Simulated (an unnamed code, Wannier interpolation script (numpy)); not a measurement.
**Spin Hall response of 2H MoS2 monolayer**

Wanted: a Wannier model of 2H MoS2 monolayer with spin–orbit coupling and its spin Hall conductivity.

Main program and level: unnamed code; PBE, plane waves, spinors with spin–orbit coupling; Wannier interpolation.

### Step 1. The structure

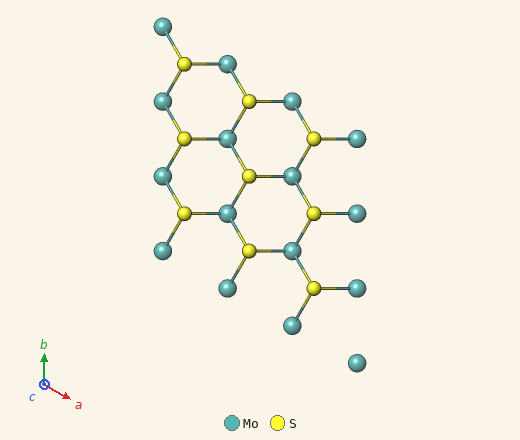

Start, viewed from above; molybdenum teal, sulfur yellow. 3×3×1 cells are drawn. Bonds to atoms that aren't drawn are left out. Some periodic images of atoms are drawn too.

The cell holds 3 atoms: 1 Mo and 2 S. Cell: a = 3.300 Å, b = 3.300 Å, c = 16.350 Å, α = 90.0°, β = 90.0°, γ = 120.0°. own sheet built from covalent radii, 13 A of vacuum; start for a relaxation. Vacuum lies along c.

 

### Step 2. Coarse relaxation

The built sheet is only a guess, so atoms and in-plane cell are relaxed first, cheaply: no spin–orbit coupling and a coarse mesh. The height of the cell is held.

input.yaml reads:

```yaml
crystal:
  lattice:
    - [3.29966, 0.0, 0.0]
    - [-1.64983, 2.857589, 0.0]
    - [0.0, 0.0, 16.35]
  atoms:
    - { symbol: Mo, position: [0.0, 0.0, 0.5] }
    - { symbol: S, position: [0.33333333, 0.66666667, 0.60258482] }
    - { symbol: S, position: [0.33333333, 0.66666667, 0.39741518] }
kpoints:
  mp_grid: { grid: [6, 6, 1] }
scf:
  occupations: { method: fermi_dirac, width: 0.05 }
  max_iter: 100
  lower_state_search: "off"
hamiltonian:
  xc: pbe
  pseudopotentials: { kind: paw, paw: { folder: soft_1 } }
relax:
  adjacent_minimum: "off"
  f_tol: 0.05
  max_steps: 40
  cell: { fix: [c, alpha, beta] }
```

On the command line:

```bash
$ dft run input.yaml --threads 4 --pin off --max-ram 10240MiB --backend cpu --events-out ev --progress --plain --runs-dir out
```

Numbers of over 12 decimals in the logs are rounded to 6 here.

What it wrote:

```text
Engine: dft, aarch64-unknown-linux-gnu
Pseudopotentials: kind: paw
Pseudopotential: Mo, paw, valence charge 14, recommended cutoff 420 eV (normal), soft_1/Mo.paw
Pseudopotential: S, paw, valence charge 6, recommended cutoff 420 eV (normal), soft_1/S.paw
Functional definition: PBE
  parameter kappa = 0.804
  parameter beta = 0.066725
  exchange = pbe_x(kappa = kappa, mu = beta*pi^2/3)
[...]
F+E_penalty+E_count = -6762.84946950 eV   max|allowed force component| = 1.398e-3 eV/Å   (the final SCF, on the basis selected at the relaxed cell)
  cell:  # Å, volume = 143.6122 Å³
    - [3.184722, 0.0, 0]
    - [-1.592361, 2.758050, 0]
    - [0, 0, 16.35]
  atoms:
    - { symbol: Mo, position: [3.7007434429898756e-17, 3.289549685743081e-17, 0.5] }
    - { symbol: S, position: [0.333333, 0.666667, 0.595596] }
    - { symbol: S, position: [0.333333, 0.666667, 0.404404] }
[key lines of the parts left out:]
SCF converged after 7 iterations
Free energy (F): -6762.849469 eV
Fermi energy:    0.926704 eV
P = ⅓ Tr σ = -0.0063 GPa (-0.063 kbar)
```

Run time: 3.5 s. Hardware: 4 threads of Arm Neoverse V1, shared host; peak memory 0.38 GiB.

Relaxation path:

```tsv
step	energy less that of the first step (eV)	largest force component (eV/Å)	pressure (GPa)	volume (Å³)
1	0.0000	2.2142	-6.04	154.17
2	-0.3608	1.2596	1.16	148.74
3	-0.4609	0.2383	-0.16	142.28
4	-0.4659	0.0226	-0.06	143.68
5	-0.4659	0.0017	-0.01	143.61
6*	-0.4653	0.0014	-0.01	143.61
```

Relaxation steps marked * repeat the geometry before them on a plane-wave basis chosen anew for their cell, so energy and pressure can jump there.

The run keeps the 12 symmetry operations that it works with, so distortions that break them were not tested.

```tsv
cell as run	before	after	change
a (Å)	3.300	3.185	-3.5 %
b (Å)	3.300	3.185	-3.5 %
```

The atoms that moved most (Å, along periodic axes as changes of fractional coordinates times the final cell, across vacuum about the mean position):

```tsv
atom	dx	dy	dz	length
S3	0.000	0.000	0.114	0.114
S2	0.000	0.000	-0.114	0.114
```

The relaxed structure:

```
Mo S
1.0
     3.18472    0.00000    0.00000
    -1.59236    2.75805    0.00000
     0.00000    0.00000   16.35000
Mo S
1 2
Direct
  0.00000 0.00000 0.50000
  0.33333 0.66667 0.59560
  0.33333 0.66667 0.40440
```

### Step 3. Relaxation

A finer mesh and a tighter force limit carry the relaxation on; a new start also renews the basis for the changed cell.

input.yaml, the sections that differ from step 2:

```yaml
crystal:
  lattice:
    - [3.1847218715, 0.0, 0.0]
    - [-1.5923609357, 2.7580500447, 0.0]
    - [0.0, 0.0, 16.35]
  atoms:
    - { symbol: Mo, position: [0.0, 0.0, 0.5] }
    - { symbol: S, position: [0.3333333333, 0.6666666667, 0.5955958072] }
    - { symbol: S, position: [0.3333333333, 0.6666666667, 0.4044041928] }
kpoints:
  mp_grid: { grid: [9, 9, 1] }
relax:
  adjacent_minimum: "off"
  f_tol: 0.01
  max_steps: 60
  cell: { fix: [c, alpha, beta] }
# scf, hamiltonian: as in step 2
```

What it wrote:

```text
[...]
Crystal: 3 atoms, lattice volume = 143.612 Å³
Basis set: ecut = 420 eV, 2827 PW (Γ), exchange–correlation on 48×48×240 points (8 copies of the dense FFT grid, shifted against one another)
Bands: 17, of which v1, the nominal top of the filled ones, is band 13 counted from 1 (12 counted from 0)
Symmetry: 12 space group operations
[...]
k-points: 12 of 81 (time reversal used)
[...]
P = ⅓ Tr σ = -0.0105 GPa (-0.105 kbar)
--- Relaxed structure (1 steps of the walk, 1 accepted, 1 SCFs on fresh bases) ---
[...]
cell:  # Å, volume = 143.6122 Å³
    - [3.184722, -2.8867529090545957e-11, 0.0]
    - [-1.592361, 2.758050, 0.0]
    - [0.0, 0.0, 16.35]
  atoms:
    - { symbol: Mo, position: [0.0, -2.878355989888597e-17, 0.5] }
    - { symbol: S, position: [0.333333, 0.666667, 0.5955958072] }
    - { symbol: S, position: [0.333333, 0.666667, 0.4044041928] }
[key lines of the parts left out:]
SCF converged after 6 iterations
Free energy (F): -6762.850712 eV
Fermi energy:    0.932898 eV
```

Elapsed: 1.9 s, on 4 threads; peak memory 0.38 GiB.

Little changed from the start: no atom moved by 0.005 Å and no cell edge by 0.1 %.

The relaxations use PAW potentials, the runs below norm-conserving ones.

### Step 4. Self-consistent run

Without spin–orbit coupling the spin Hall conductivity of a non-magnetic crystal vanishes, so the run uses two-component states. It also sets the energy scale for the windows of the Wannier step. A path through the zone is solved too, as a test for the model.

input.yaml reads:

```yaml
crystal:
  lattice:
    - [3.1847218715, 0.0, 0.0]
    - [-1.5923609357, 2.7580500447, 0.0]
    - [0.0, 0.0, 16.35]
  atoms:
    - { symbol: Mo, position: [0.0, 0.0, 0.5] }
    - { symbol: S, position: [0.3333333333, 0.6666666667, 0.5955958072] }
    - { symbol: S, position: [0.3333333333, 0.6666666667, 0.4044041928] }
kpoints:
  mp_grid: { grid: [8, 8, 1] }
  band_path:
    path:
      - [0.0, 0.0, 0.0]
      - [0.5, 0.0, 0.0]
      - [0.3333333333, 0.3333333333, 0.0]
      - [0.0, 0.0, 0.0]
    npoints: 15
scf:
  occupations: { method: fermi_dirac, width: 0.05 }
  n_extra_bands: 12
  max_iter: 120
  lower_state_search: "off"
hamiltonian:
  xc: pbe
  pseudopotentials: { kind: nc_fr }
magnetization:
  noncollinear: true
  spin_orbit: true
basis:
  ecutwfc: 870.0
output:
  write_bands: true
  eigenvalues: true
checkpoint:
  write: ck
```

What it wrote:

```text
Warning: basis.ecutwfc = 870 eV is below the records' recommended 1088.45545 eV, and the density's cutoff is lower with it unless basis.ecutrho_ratio is high enough to keep the records' density cutoff: compare with a run at a higher cutoff
[...]
non-collinear run that drives no moment, with spin-orbit: no starting moment large enough to seed its density (crystal.atoms[].spin), no starting occupations that ask for one, no magnetisation constraint and no magnetic field, so the semilocal B_xc is pinned to zero
Crystal: 3 atoms, lattice volume = 143.612 Å³
Basis set: ecut = 870 eV, 8425 PW (Γ)
Bands: 38, of which v1, the nominal top of the filled ones, is band 26 counted from 1 (25 counted from 0)
Symmetry: 12 space group operations + 12 with time reversal
[...]
k-points: 10 of 64 (time reversal used)
Projection manifold: j_resolved (fully-relativistic pseudo-atomic orbitals)
[...]
SCF iter   1: F=—  HF=-2516.984639 eV  |F-HF|=—  |Δ(HF+E_count)|=         —  Δρ=5.58e-2  dr2=6.74e0  dr2_m=0.00e0 (ungated)  ethr=3.10e-3  |M|=0.00e0 ∫|m|=0.00e0 μB  |m|>n=0.0e0 m-floor=0.0e0 τ_xc=0.0e0  β_m=0.30  ⟨swp⟩=16.1  Hψ=3252  notcnv=0  defer=3
[...]
SCF iter   9: F=-2515.504135 eV  HF=-2515.504135 eV  |F-HF|=6.57e-10  |Δ(HF+E_count)|=   6.75e-8  Δρ=1.87e-6  dr2=2.60e-9  dr2_m=0.00e0 (ungated)  ethr=3.85e-10  |M|=0.00e0 ∫|m|=0.00e0 μB  |m|>n=0.0e0 m-floor=0.0e0 τ_xc=0.0e0  ⟨swp⟩=15.9  Hψ=2203  notcnv=0
SCF 1 converged in 9 iterations: F = -2515.504135 eV  dr2 = 2.60e-9
NSCF: frozen V_eff on 46 k-points
SCF converged after 9 iterations
Magnetization: |M| = 0.0000 μB,  M = (+0.0000, +0.0000, +0.0000) μB
Absolute magnetization: 0.0000 μB (∫|m|)
  site 0: m = (+0.0000, +0.0000, +0.0000) μB, |m| = 0.0000 μB  (R = 1.00 Å)
  site 1: m = (+0.0000, +0.0000, +0.0000) μB, |m| = 0.0000 μB  (R = 1.00 Å)
  site 2: m = (+0.0000, +0.0000, +0.0000) μB, |m| = 0.0000 μB  (R = 1.00 Å)
Free energy (F): -2515.504135 eV
[...]
Internal energy: -2515.504135 eV  (E = F + TS)
E sigma→0 (E₀):  -2515.504135 eV
Fermi energy:    1.025653 eV
[...]
--- Band table (eV; the first three rows and the last of 10) ---
  k-point 0: bands = [... 22 lower, -1.3273, -1.3273, 0.1393, 0.1393, 2.8478, 2.8478, 2.9269, 2.9269, ... 8 higher]
  k-point 1: bands = [... 22 lower, -0.9352, -0.9352, -0.0002, -0.0002, 2.6143, 2.6143, 2.6982, 2.6982, ... 8 higher]
  k-point 2: bands = [... 22 lower, -1.1816, -1.1816, -0.5778, -0.5778, 2.2990, 2.2990, 2.4916, 2.4916, ... 8 higher]
  k-point 9: bands = [... 22 lower, -1.8891, -1.8798, -0.0764, 0.0561, 1.9637, 1.9813, 3.2769, 3.2898, ... 8 higher]
```

Wall time 40 s (4 threads); peak memory 1.3 GiB.

Numbers from this step:

```
Fermi energy                      : 1.026 eV
gap, the smaller of mesh and path : 1.599 eV
```

The run, held to time reversal, converged; its Fermi energy lies at 1.03 eV on this program's zero.

The cutoff lies under the one recommended for these potentials, to save time; total energies need not be converged at it.

### Step 5. Topological invariants

The run restarts from the converged density, follows the filled states over planes of the zone, and reads parities where the symmetry of the state allows it.

input.yaml, the sections that differ from step 4:

```yaml
kpoints:
  mp_grid: { grid: [8, 8, 1] }
checkpoint:
  read: ck
output:
  topological_invariants: true
# crystal, scf, hamiltonian, magnetization, basis: as in step 4
```

What it wrote:

```text
[...]
Crystal: 3 atoms, lattice volume = 143.612 Å³
Basis set: ecut = 870 eV, 8425 PW (Γ)
Bands: 38, of which v1, the nominal top of the filled ones, is band 26 counted from 1 (25 counted from 0)
[... 1 set-up line left out ...]
[...]
k-points: 10 of 64 (time reversal used)
[...]
--- Topological invariants of the lowest 26 bands, as many as the electrons (of this functional, at the state reached) ---
  two sampled axes: the sheet's index is ν = 0
  bands 26 and 27 are separated throughout the plane, as estimated from the states at the SCF's k-points
  smallest direct gap kept (no minimum is searched for): 1.5996 eV, known to 1.3e-3 eV, at k = (0.3346, 0.3346, 0.0000) in reciprocal vectors
  plane       ν
  k3 = 0      0
[key lines of the parts left out:]
Converged-ψ floor refinement (derivative, response, wavefunction or occupation consumer): ⟨swp⟩=10.7  Hψ=3898  notcnv=0
SCF converged after 3 iterations
Magnetization: |M| = 0.0000 μB,  M = (+0.0000, +0.0000, +0.0000) μB
Free energy (F): -2515.504135 eV
Fermi energy:    1.025641 eV
```

Run time: 37 s. Hardware: 4 threads; peak memory 1.3 GiB.

Planes of the zone:

```tsv
normal	place	result
b3	centre	ν = 0
```

The Z₂ index is 0: no edge states are protected by time reversal.

### Step 6. The Wannier set

Hall sums need up to millions of k-points, far too many to solve directly. Wannier functions carry the Hamiltonian from a coarse mesh to any point. States in the frozen window are kept exactly on the mesh, and the wide outer window gives the s and p orbitals states to project on.

Trial orbitals: Mo 5s, Mo 4d, S 3s and S 3p (28 spinor functions). The windows are counted from 0.99 eV, midway between the highest filled and the lowest empty state of the run before: outer to 11.9 eV above it, frozen to 3.8 eV.

Changes to input.yaml since step 5:

```diff
@@ -26,3 +26,12 @@
   read: ck
+  post_process_only: true
 output:
-  topological_invariants: true
+  wannier:
+    kmesh: [5, 5, 1]
+    projections:
+      - { species: Mo, l: s, shell: 5 }
+      - { species: Mo, l: d, shell: 4 }
+      - { species: S, l: s, shell: 3 }
+      - { species: S, l: p, shell: 3 }
+    seedname: w
+    disentanglement: { window: [-14.09, 12.85], frozen_window: [-14.09, 4.79] }
```

What it wrote:

```text
[...]
Crystal: 3 atoms, lattice volume = 143.612 Å³
Basis set: ecut = 870 eV, 8425 PW (Γ)
Bands: 38, of which v1, the nominal top of the filled ones, is band 26 counted from 1 (25 counted from 0)
[... 1 set-up line left out ...]
[...]
k-points: 10 of 64 (time reversal used)
Projection manifold: j_resolved (fully-relativistic pseudo-atomic orbitals)
[...]
SCF 1: post-processed at a frozen density
[...]
WARN: eigensolver did not converge in 8 slots of this pass, the one above among them; of largest residual over every band (k=2): 4 band(s) unlocked (lowest unlocked band 34, counted from 0; max residual 1.81e-1 eV among the unlocked bands, 1.81e-1 eV over every band); of lowest unlocked band (k=0): band 34
the Wannier pass solved 8 of the 25 points of its mesh, and has the states at the others by symmetry: states obtained by the crystal's operations at points that were solved too leave a residual of 2.86e-13 eV (read by the count's bands and the next), within 1.11e-5 eV
[...]
post-processed at a frozen density (a non-self-consistent diagonalisation pass)
Frozen density: held to its close (this run's Kohn–Sham map moves it by 0.991 times the closing residual that it is held to, a close tighter than 2.5e-8 e/Å³ being held as that figure; up to 4 times is held)
Magnetization: |M| = 0.0000 μB,  M = (+0.0000, +0.0000, +0.0000) μB
Absolute magnetization: 0.0000 μB (∫|m|)
  site 0: m = (+0.0000, +0.0000, +0.0000) μB, |m| = 0.0000 μB  (R = 1.00 Å)
  site 1: m = (+0.0000, +0.0000, +0.0000) μB, |m| = 0.0000 μB  (R = 1.00 Å)
  site 2: m = (+0.0000, +0.0000, +0.0000) μB, |m| = 0.0000 μB  (R = 1.00 Å)
Free energy (F): -2515.504135 eV
[...]
Internal energy: -2515.504135 eV  (E = F + TS)
E sigma→0 (E₀):  -2515.504135 eV
Fermi energy:    1.025653 eV
[...]
--- Band table (eV; the first three rows and the last of 10) ---
  k-point 0: bands = [... 22 lower, -1.3273, -1.3273, 0.1393, 0.1393, 2.8478, 2.8478, 2.9269, 2.9269, ... 8 higher]
  k-point 1: bands = [... 22 lower, -0.9352, -0.9352, -0.0002, -0.0002, 2.6143, 2.6143, 2.6982, 2.6982, ... 8 higher]
  k-point 2: bands = [... 22 lower, -1.1816, -1.1816, -0.5778, -0.5778, 2.2990, 2.2990, 2.4916, 2.4916, ... 8 higher]
  k-point 9: bands = [... 22 lower, -1.8891, -1.8798, -0.0764, 0.0561, 1.9637, 1.9813, 3.2769, 3.2898, ... 8 higher]
```

Wall time 48 s (4 threads); peak memory 1.2 GiB; 3.1 min of CPU time.

The run warns that some states missed the solver's threshold; the test on the path below shows whether that reached the model.

The run wrote the overlaps, projections and energies for the next step.

### Step 7. Interpolation on dense meshes

Now the model is summed over the zone. Several meshes show the convergence; the finer ones use the symmetry of the state to skip equivalent points.

A script picks the subspace from the projections, lowers the spread by a short descent, and takes spin and orbital operators from the orthonormalised projections. Pairs of states closer than 0.02 eV are damped in the spin and orbital sums (the key broadening serves the optics alone). Meshes are rounded to multiples of the Wannier mesh, and the results are averaged over the point group, which imposes its zeros and equalities. The tops of the windows are set anew from the energies on the Wannier mesh. The cell holds 16.4 Å along the normal, vacuum included. Logs give S/cm of that cell; tables and results give the sheet's conductance, and components with a current or field along the normal have no meaning.

berry.in reads:

```
seed = w
model = projections
fermi_energy = 0.99243
temperature = 100
threads = 4
meshes = 60 60 1  125 125 1  190 190 1
reduce_mesh = true
outer_window = -14.09 12.55
frozen_window = -14.09 4.79
subspace_iterations = 15
spread_steps = 150
start = atomic
broadening = 0.1
plane = -0.5 -0.5 -0.0  1 0 0  0 1 0
plane_points = 61
bands_file = bands.tsv
path = 0 0 0  0.5 0 0  0.33333333 0.33333333 0  0 0 0
check_window = 2.3
```

On the command line:

```bash
$ python berry.py berry.in
```

What it wrote:

```text
Wannier interpolation of Berry-phase quantities

 bands 58, functions 28, k-points 25 (5 5 1), neighbours 8
 states in the outer window: 44 to 49; frozen: 26 to 26
 subspace: Omega_I = 33.3948 A^2 after 15 iterations; least singular value of the projections 9.49e-02; spread descent 150 steps; share on the trial orbitals 0.9587
 total spread 48.3406 A^2
   n      centre (A)                     spread (A^2)
   1   -0.0012    0.0187    8.1750     4.5028
   2    0.0000    0.0192    8.1750     4.5030
   3   -0.0002    0.0222    8.1750     3.5394
   4    0.0000    0.0222    8.1750     3.5392
   5    0.0000    0.0002    8.1750     1.4833
   6    0.0000    0.0002    8.1750     1.4833
[...]
sums are averaged over 24 operations of the point group (12 with time reversal)

 bands on the path within 2.3 eV of the Fermi level: miss against the run's own, r.m.s. 80.3 meV, largest 629 meV (772 levels)
 model ready after 4 s

 anomalous Hall conductivity at the Fermi level (S/cm)
   mesh            T = 0: yz          zx          xy    |  T: yz          zx          xy       seconds   points summed
   60   60    1          0.0         0.0         0.0  |         0.0         0.0         0.0       1.5      3600
  125  125    1          0.0         0.0         0.0  |         0.0         0.0         0.0       0.8      1625
  190  190    1          0.0         0.0         0.0  |         0.0         0.0         0.0       1.5      3500
 mesh 60 60 1: spin Hall z:xy x:yz y:zx       4.5       1.0       1.5; orbital     575.5     118.5     385.6; Nernst   0.000   0.000   0.000
 mesh 125 125 1: spin Hall z:xy x:yz y:zx     -62.6       1.0       1.2; orbital     606.6     117.5     378.3; Nernst   0.000   0.000   0.000
 mesh 190 190 1: spin Hall z:xy x:yz y:zx     -62.7       1.0       1.2; orbital     606.6     117.5     378.3; Nernst   0.000   0.000   0.000
 largest part removed by the averaging on the shifted mesh 60 60 1 (noise of model and mesh): ahc 0, shc 0, ohc 2

 at the Fermi level, T = 100 K: states below 18.000, density of states 0.000 /eV a cell
[...]
plasma energies xx yy zz (eV):    0.000    0.000    0.000
[...]
spin Hall conductivity ((hbar/e) S/cm); rows current, columns field
   x         0.0        0.0        0.0
             0.0        0.0        1.0
             0.0       -1.2        0.0
   y         0.0        0.0       -1.0
             0.0        0.0        0.0
             1.2        0.0        0.0
   z         0.0      -62.7        0.0
            62.7        0.0        0.0
             0.0        0.0        0.0
 orbital (atom-centred) Hall conductivity ((hbar/e) S/cm); rows current, columns field
   x         0.0        0.0        0.0
             0.0        0.0      117.5
             0.0     -378.3        0.0
   y         0.0        0.0     -117.5
             0.0        0.0        0.0
           378.3        0.0        0.0
   z         0.0      606.6        0.0
          -606.6        0.0        0.0
             0.0        0.0        0.0
[...]
curvature map on 61 x 61 points: largest |Omega| x y z (A^2)        0.0        0.0       77.6

 done after 9 s
```

Elapsed: 9.8 s, on 4 threads; peak memory 0.13 GiB; 20 s of CPU time.

The model misses the run's bands near the Fermi energy by more than 50 meV r.m.s. or 400 meV, so its sums are not taken as properties.

Read from the output:

```
least singular value of the projections            : 0.09494
miss along the path near the Fermi energy, r.m.s.  : 0.08025 eV
miss along the path near the Fermi energy, largest : 0.6285 eV
```

### Step 8. Outcome

* Hall conductivities: none obtained

What this shows: No Hall value is taken from this chain: the model missed its limits, as told above.

[Logs and program files are shortened in this print: banners, set-up blocks, solver, clock and traceback lines can be left out without a mark of their own.]

[Logs are printed without paths, hosts, clocks, repeated set-up lines and the standing remarks that a program may print on its own settings, such as how far it seeks lower states.]

[Hosts, paths, dates, database ids (printed as entryN), source tags and the programs' standing remarks are cut or masked in the printed files.]

[Where a cell is said to come from a database of computed structures, the database is the Materials Project.]

[Lattice constants of own cells that a recipe calls measured were typed without a cited source.]
